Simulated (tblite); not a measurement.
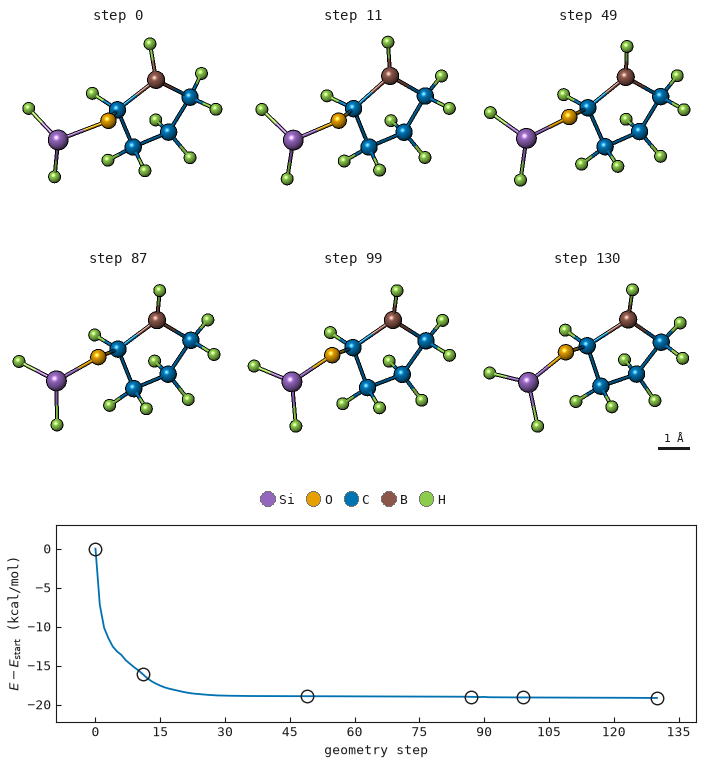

Frames of a relaxation of C4H10BOSi (multiplicity 2), marked on the history of the run. The picture is a ball-and-stick view, seen at a tilt.

The calculation used GFN2-xTB geometry optimisation, gas phase (tblite 0.8.0). 

Describe the path.

Answer. Over 130 geometry steps the energy falls by 19.2 kcal/mol. An H atom moves most after the best rigid fit: 0.91 Å. By element the largest moves are H 0.91 Å, O 0.62 Å, C 0.30 Å, B 0.16 Å, Si 0.02 Å. Some distances before and after: O–Si 1.749 → 1.600 Å, C–O 1.415 → 1.441 Å, B–H 1.186 → 1.165 Å, C–H 1.107 → 1.090 Å. Among the angles between lasting bonds that change: Si–O–C 109.0° → 130.3°, C–B–H 118.3° → 127.9°, O–C–H 114.9° → 105.9°. Among other motions, torsion angles change about C–O by about 30°. From step 0 to 11: an H atom moves most (0.29 Å), energy −16.1 kcal/mol. From step 11 to 49: H atoms move most (0.28 Å), energy −2.80 kcal/mol. From step 49 to 87: an H atom moves most (0.36 Å), energy −0.08 kcal/mol. From step 87 to 99: an H atom moves most (0.19 Å), energy −0.08 kcal/mol. From step 99 to 130: an H atom moves most (0.26 Å), energy −0.06 kcal/mol.

| step | E − E(0), kcal/mol |
| --- | --- |
| 0 | 0.00 |
| 1 | -7.19 |
| 2 | -10.15 |
| 3 | -11.50 |
| 4 | -12.56 |
| 5 | -13.19 |
| 6 | -13.64 |
| 7 | -14.31 |
| 8 | -14.79 |
| 9 | -15.24 |
| 10 | -15.64 |
| 16 | -17.80 |
| 23 | -18.61 |
| 29 | -18.85 |
| 35 | -18.91 |
| 42 | -18.92 |
| 48 | -18.93 |
| 54 | -18.94 |
| 61 | -18.96 |
| 67 | -18.96 |
| 73 | -18.97 |
| 79 | -18.98 |
| 86 | -19.00 |
| 92 | -19.07 |
| 98 | -19.09 |
| 105 | -19.10 |
| 111 | -19.11 |
| 117 | -19.12 |
| 124 | -19.14 |
| 130 | -19.16 |

The GFN2-xTB geometry optimisation behind this (17 atoms in its input) took 0.92 s on one thread of Arm Neoverse V1, with a peak memory of 0.16 GiB. The host was shared with other jobs.
